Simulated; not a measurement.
**Run report: C₁₈Se, nudged elastic band (part 3 of 3)**

Continued. System: C₁₈Se (slab, 19 atoms in the cell). Method: DFT PBE, scalar-relativistic, plane waves, PAW, no spin polarisation; cutoff 420 eV, 2×2×1 k-mesh, Fermi–Dirac smearing of 0.05 eV. It belongs to a series of runs on one base structure; here: band between the two ends.

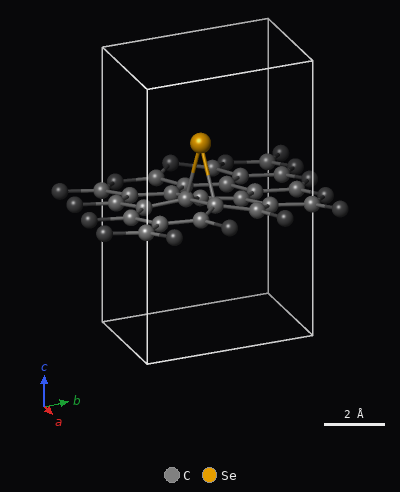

**Figure 1.** The starting structure (ball-and-stick view of the cell of the calculation, with the vacuum cut short, seen slightly off an axis; neighbours outside the cell are drawn fainter).

The last band as extended XYZ, continued
```
19
Lattice="7.3980 0.0000 0.0000 -3.6990 6.4069 0.0000 0.0000 0.0000 13.0000" Properties=species:S:1:pos:R:3:forces:R:3 image=2 energy=-9983.34582
C    -0.0033   -0.0242    0.9037   -0.0211  -0.0100  -0.0051
C     1.2219    0.6830    0.9400   -0.0214   0.0028  -0.0122
C    -1.2318    2.0912    1.0224   -0.0232  -0.0115   0.0097
C    -0.0097    2.8161    0.9557   -0.0093  -0.0155   0.0011
C    -2.4847    4.2610    1.0060   -0.0159   0.0015   0.0482
C    -1.2455    4.9574    0.9525   -0.0113  -0.0228   0.0086
C     2.4550   -0.0388    0.9423   -0.0065   0.0054  -0.0212
C     3.6934    0.6543    0.9955   -0.0062  -0.0195  -0.0376
C     1.2128    2.1119    0.9381   -0.0086  -0.0163  -0.0122
C     2.4326    2.8381    0.9787   -0.0211  -0.0009   0.0003
C    -0.0103    4.2427    0.9484   -0.0305   0.0074   0.0041
C     1.2134    4.9497    0.8995   -0.0041  -0.0259  -0.0201
C     4.9112   -0.0315    0.9289   -0.0437   0.0151  -0.0346
C     6.1598    0.6922    0.9381    0.0038  -0.0086  -0.0241
C     3.6626    2.0939    1.2182   -0.0252  -0.0143   0.0121
C     4.9308    2.8261    1.2198   -0.0068  -0.0056   0.1117
C     2.4478    4.2351    0.9091   -0.0241  -0.0096   0.0129
C     3.6988    4.9549    0.9190   -0.0139   0.0048   0.0244
Se    4.1153    2.3823    3.2566    0.2892   0.1235  -0.0662
19
Lattice="7.3980 0.0000 0.0000 -3.6990 6.4069 0.0000 0.0000 0.0000 13.0000" Properties=species:S:1:pos:R:3:forces:R:3 image=3 energy=-9983.30540
C    -0.0086   -0.0240    0.9057   -0.0279  -0.0069  -0.0044
C     1.2182    0.6840    0.9411   -0.0223   0.0092  -0.0102
C    -1.2386    2.0945    1.0139   -0.0312  -0.0137   0.0285
C    -0.0146    2.8181    0.9553   -0.0043  -0.0207   0.0034
C    -2.4882    4.2585    0.9985   -0.0166   0.0028   0.0608
C    -1.2490    4.9573    0.9511   -0.0136  -0.0317   0.0153
C     2.4506   -0.0384    0.9442   -0.0013   0.0056  -0.0225
C     3.6892    0.6550    0.9969   -0.0052  -0.0305  -0.0482
C     1.2083    2.1130    0.9417   -0.0172  -0.0172  -0.0186
C     2.4281    2.8392    0.9830   -0.0239   0.0006  -0.0219
C    -0.0143    4.2436    0.9491   -0.0378   0.0161   0.0048
C     1.2097    4.9510    0.9034    0.0027  -0.0390  -0.0278
C     4.9083   -0.0311    0.9290   -0.0561   0.0253  -0.0362
C     6.1548    0.6924    0.9363    0.0148  -0.0105  -0.0194
C     3.6605    2.0958    1.2124   -0.0352  -0.0184   0.0120
C     4.9255    2.8262    1.1872   -0.0147  -0.0094   0.1496
C     2.4438    4.2373    0.9118   -0.0314  -0.0045  -0.0003
C     3.6935    4.9556    0.9191   -0.0122   0.0034   0.0198
Se    4.0259    2.3366    3.2739    0.3335   0.1395  -0.0847
19
Lattice="7.3980 0.0000 0.0000 -3.6990 6.4069 0.0000 0.0000 0.0000 13.0000" Properties=species:S:1:pos:R:3:forces:R:3 image=4 energy=-9983.26512
C    -0.0148   -0.0244    0.9070   -0.0288  -0.0001  -0.0022
C     1.2137    0.6846    0.9410   -0.0219   0.0162  -0.0054
C    -1.2454    2.0978    1.0025   -0.0341  -0.0119   0.0317
C    -0.0195    2.8197    0.9536    0.0044  -0.0229   0.0034
C    -2.4916    4.2559    0.9883   -0.0089   0.0046   0.0577
C    -1.2530    4.9570    0.9482   -0.0137  -0.0373   0.0187
C     2.4457   -0.0376    0.9461    0.0087   0.0078  -0.0159
C     3.6842    0.6563    1.0014   -0.0026  -0.0354  -0.0451
C     1.2038    2.1133    0.9459   -0.0216  -0.0158  -0.0179
C     2.4239    2.8392    0.9915   -0.0203   0.0020  -0.0324
C    -0.0191    4.2439    0.9492   -0.0380   0.0269   0.0047
C     1.2059    4.9521    0.9081    0.0103  -0.0496  -0.0293
C     4.9051   -0.0312    0.9306   -0.0589   0.0349  -0.0340
C     6.1489    0.6917    0.9344    0.0245  -0.0110  -0.0164
C     3.6598    2.0982    1.2076   -0.0333  -0.0146   0.0106
C     4.9217    2.8269    1.1512   -0.0185  -0.0094   0.1338
C     2.4394    4.2395    0.9166   -0.0324   0.0061  -0.0102
C     3.6872    4.9560    0.9192   -0.0121  -0.0004   0.0137
Se    3.9402    2.2943    3.2925    0.2972   0.1100  -0.0654
19
Lattice="7.3980 0.0000 0.0000 -3.6990 6.4069 0.0000 0.0000 0.0000 13.0000" Properties=species:S:1:pos:R:3:forces:R:3 image=5 energy=-9983.23400
C    -0.0214   -0.0250    0.9078   -0.0246   0.0074   0.0003
C     1.2088    0.6849    0.9397   -0.0221   0.0209  -0.0018
C    -1.2518    2.1013    0.9897   -0.0324  -0.0096   0.0235
C    -0.0247    2.8209    0.9508    0.0133  -0.0206   0.0016
C    -2.4946    4.2534    0.9767    0.0024   0.0042   0.0436
C    -1.2572    4.9565    0.9442   -0.0111  -0.0381   0.0181
C     2.4404   -0.0363    0.9473    0.0186   0.0106  -0.0066
C     3.6784    0.6579    1.0075   -0.0001  -0.0342  -0.0305
C     1.1996    2.1128    0.9500   -0.0207  -0.0147  -0.0136
C     2.4198    2.8381    1.0033   -0.0139   0.0050  -0.0313
C    -0.0243    4.2440    0.9491   -0.0334   0.0351   0.0045
C     1.2020    4.9530    0.9138    0.0159  -0.0539  -0.0245
C     4.9020   -0.0314    0.9336   -0.0541   0.0401  -0.0269
C     6.1425    0.6903    0.9328    0.0307  -0.0095  -0.0134
C     3.6599    2.1008    1.2034   -0.0232  -0.0064   0.0061
C     4.9188    2.8281    1.1154   -0.0174  -0.0041   0.0899
C     2.4350    4.2419    0.9233   -0.0266   0.0155  -0.0140
C     3.6800    4.9561    0.9195   -0.0148  -0.0047   0.0084
Se    3.8559    2.2550    3.3086    0.2134   0.0570  -0.0332
19
Lattice="7.3980 0.0000 0.0000 -3.6990 6.4069 0.0000 0.0000 0.0000 13.0000" Properties=species:S:1:pos:R:3:forces:R:3 image=6 energy=-9983.21575
C    -0.0283   -0.0259    0.9080   -0.0181   0.0115   0.0021
C     1.2036    0.6850    0.9369   -0.0182   0.0227  -0.0005
C    -1.2577    2.1047    0.9760   -0.0279  -0.0070   0.0110
C    -0.0302    2.8216    0.9472    0.0187  -0.0132  -0.0013
C    -2.4972    4.2510    0.9644    0.0108   0.0015   0.0238
C    -1.2618    4.9555    0.9390   -0.0060  -0.0322   0.0134
C     2.4353   -0.0347    0.9473    0.0215   0.0110  -0.0003
C     3.6715    0.6592    1.0139    0.0005  -0.0243  -0.0123
C     1.1957    2.1115    0.9537   -0.0169  -0.0147  -0.0088
C     2.4156    2.8357    1.0180   -0.0057   0.0083  -0.0217
C    -0.0298    4.2438    0.9486   -0.0280   0.0343   0.0041
C     1.1983    4.9536    0.9204    0.0202  -0.0467  -0.0145
C     4.8990   -0.0319    0.9378   -0.0426   0.0370  -0.0146
C     6.1357    0.6882    0.9317    0.0317  -0.0059  -0.0083
C     3.6606    2.1030    1.2002   -0.0115  -0.0017   0.0013
C     4.9163    2.8295    1.0815   -0.0099   0.0042   0.0427
C     2.4309    4.2444    0.9323   -0.0175   0.0183  -0.0100
C     3.6722    4.9559    0.9204   -0.0156  -0.0060   0.0041
Se    3.7724    2.2211    3.3203    0.1145   0.0030  -0.0102
19
Lattice="7.3980 0.0000 0.0000 -3.6990 6.4069 0.0000 0.0000 0.0000 13.0000" Properties=species:S:1:pos:R:3:forces:R:3 image=7 energy=-9983.20923
C    -0.0351   -0.0268    0.9075   -0.0105   0.0106   0.0022
C     1.1979    0.6851    0.9326   -0.0097   0.0173  -0.0005
C    -1.2631    2.1077    0.9621   -0.0168  -0.0016   0.0022
C    -0.0357    2.8216    0.9424    0.0146  -0.0050  -0.0006
C    -2.4996    4.2484    0.9523    0.0119  -0.0014   0.0041
C    -1.2665    4.9540    0.9328    0.0001  -0.0203   0.0041
C     2.4304   -0.0333    0.9453    0.0169   0.0095   0.0008
C     3.6641    0.6598    1.0188   -0.0010  -0.0109  -0.0008
C     1.1918    2.1094    0.9567   -0.0079  -0.0116  -0.0007
C     2.4116    2.8324    1.0360    0.0000   0.0069  -0.0066
C    -0.0354    4.2434    0.9476   -0.0184   0.0229   0.0030
C     1.1945    4.9536    0.9281    0.0171  -0.0268  -0.0030
C     4.8957   -0.0327    0.9427   -0.0225   0.0231  -0.0030
C     6.1292    0.6859    0.9310    0.0233  -0.0041  -0.0011
C     3.6615    2.1042    1.1986   -0.0029  -0.0010  -0.0010
C     4.9140    2.8309    1.0513   -0.0010   0.0089   0.0071
C     2.4271    4.2467    0.9443   -0.0063   0.0142  -0.0026
C     3.6643    4.9554    0.9222   -0.0117  -0.0045  -0.0002
Se    3.6884    2.1945    3.3264    0.0246  -0.0262  -0.0033
19
Lattice="7.3980 0.0000 0.0000 -3.6990 6.4069 0.0000 0.0000 0.0000 13.0000" Properties=species:S:1:pos:R:3:forces:R:3 image=8 energy=-9983.20956
C    -0.0420   -0.0243    0.9074   -0.0078  -0.0045  -0.0041
C     1.1915    0.6879    0.9246    0.0063   0.0036   0.0038
C    -1.2699    2.1137    0.9450   -0.0108   0.0063   0.0005
C    -0.0414    2.8263    0.9320   -0.0068   0.0039  -0.0021
C    -2.5034    4.2502    0.9450    0.0001  -0.0125   0.0005
C    -1.2721    4.9579    0.9320    0.0000  -0.0079  -0.0021
C     2.4226   -0.0287    0.9488   -0.0008   0.0068   0.0024
C     3.6567    0.6655    1.0381    0.0018   0.0080   0.0003
C     1.1864    2.1124    0.9488    0.0056  -0.0041   0.0024
C     2.4047    2.8340    1.0381    0.0079  -0.0025   0.0003
C    -0.0415    4.2473    0.9481   -0.0090  -0.0052  -0.0013
C     1.1894    4.9580    0.9390    0.0067   0.0039  -0.0027
C     4.8921   -0.0291    0.9546    0.0014   0.0021  -0.0027
C     6.1224    0.6878    0.9291    0.0013  -0.0093   0.0011
C     3.6590    2.1126    1.1960   -0.0043  -0.0025   0.0039
C     4.9106    2.8351    1.0232    0.0114   0.0066   0.0069
C     2.4209    4.2512    0.9546    0.0025   0.0002  -0.0027
C     3.6569    4.9583    0.9291   -0.0074   0.0058   0.0011
Se    3.6250    2.0929    3.3265    0.0020   0.0011  -0.0055
```

The run was set up as follows.

Input file
```yaml
crystal:
  lattice:
    - [7.398, 0.0, 0.0]
    - [-3.699, 6.406856, 0.0]
    - [0.0, 0.0, 13.0]
  atoms:
    - { symbol: C, position: [-0.00154733, -0.00398939, 0.06905179] }
    - { symbol: C, position: [0.21900994, 0.10629535, 0.07246548] }
    - { symbol: C, position: [-0.00208217, 0.32571087, 0.07733942] }
    - { symbol: C, position: [0.21946738, 0.43902372, 0.07275723] }
    - { symbol: C, position: [-0.0020747, 0.6657676, 0.07734318] }
    - { symbol: C, position: [0.21948551, 0.77403406, 0.07276097] }
    - { symbol: C, position: [0.32985166, -0.00578687, 0.07275411] }
    - { symbol: C, position: [0.55140052, 0.10245172, 0.07734228] }
    - { symbol: C, position: [0.32982989, 0.32920674, 0.07275987] }
    - { symbol: C, position: [0.55138899, 0.44249701, 0.07734857] }
    - { symbol: C, position: [0.33030736, 0.66194636, 0.07247081] }
    - { symbol: C, position: [0.55086828, 0.77221934, 0.06906122] }
    - { symbol: C, position: [0.66190158, -0.00499111, 0.07111476] }
    - { symbol: C, position: [0.88741786, 0.1077652, 0.07111223] }
    - { symbol: C, position: [0.66002491, 0.32678966, 0.09542769] }
    - { symbol: C, position: [0.88929048, 0.44142494, 0.09541737] }
    - { symbol: C, position: [0.66190929, 0.66045661, 0.07111096] }
    - { symbol: C, position: [0.88740679, 0.77320542, 0.0711072] }
    - { symbol: Se, position: [0.77468317, 0.38407096, 0.24971688] }
basis:
  ecutwfc: 420.0
kpoints:
  mp_grid: { grid: [2, 2, 1] }
hamiltonian:
  xc: pbe
scf:
  occupations: { method: fermi_dirac, width: 0.05 }
  lower_state_search: "off"
neb:
  images: 7
  f_tol: 0.05
  initial_path: idpp
  max_iterations: 19
  optimiser: fire
  final_atoms:
    - { symbol: C, position: [-0.00757294, -0.00378647, 0.06979745] }
    - { symbol: C, position: [0.21474584, 0.10737292, 0.07112599] }
    - { symbol: C, position: [-0.00669977, 0.32991821, 0.07269429] }
    - { symbol: C, position: [0.21497464, 0.44113058, 0.071692] }
    - { symbol: C, position: [-0.00669978, 0.66338201, 0.07269429] }
    - { symbol: C, position: [0.21497464, 0.77384406, 0.071692] }
    - { symbol: C, position: [0.32522724, -0.00448682, 0.07298415] }
    - { symbol: C, position: [0.54621253, 0.10387247, 0.079854] }
    - { symbol: C, position: [0.32522723, 0.32971406, 0.07298415] }
    - { symbol: C, position: [0.54621253, 0.44234005, 0.079854] }
    - { symbol: C, position: [0.32584718, 0.66292359, 0.07292757] }
    - { symbol: C, position: [0.54770528, 0.77385264, 0.07223302] }
    - { symbol: C, position: [0.65900923, -0.00453444, 0.07343214] }
    - { symbol: C, position: [0.88125633, 0.10735871, 0.07146725] }
    - { symbol: C, position: [0.65946553, 0.32973276, 0.09199643] }
    - { symbol: C, position: [0.88503538, 0.44251769, 0.07871146] }
    - { symbol: C, position: [0.65900923, 0.66354367, 0.07343214] }
    - { symbol: C, position: [0.88125632, 0.77389761, 0.07146725] }
    - { symbol: Se, position: [0.65333184, 0.32666592, 0.25588353] }
  order_check: false
```

Command:
```bash
dft run input.yaml --threads 1 --pin off --max-ram 3072MiB --backend cpu --events-out ev --progress --plain --runs-dir out
```

Key numbers

```csv
quantity,value
outcome,converged
"highest image above the start",0.174 eV
"highest image above the end",0.000 eV
electrons treated,88
hardware,"1 thread of Arm Neoverse V2, 24 GiB of memory available, shared host"
wall time,13 min
peak memory,1.1 GiB
```

Remarks

The k-point mesh may be coarse for a cell of this size, so the results may not be converged. Whether the highest image is a saddle point, and of what order, was not checked.
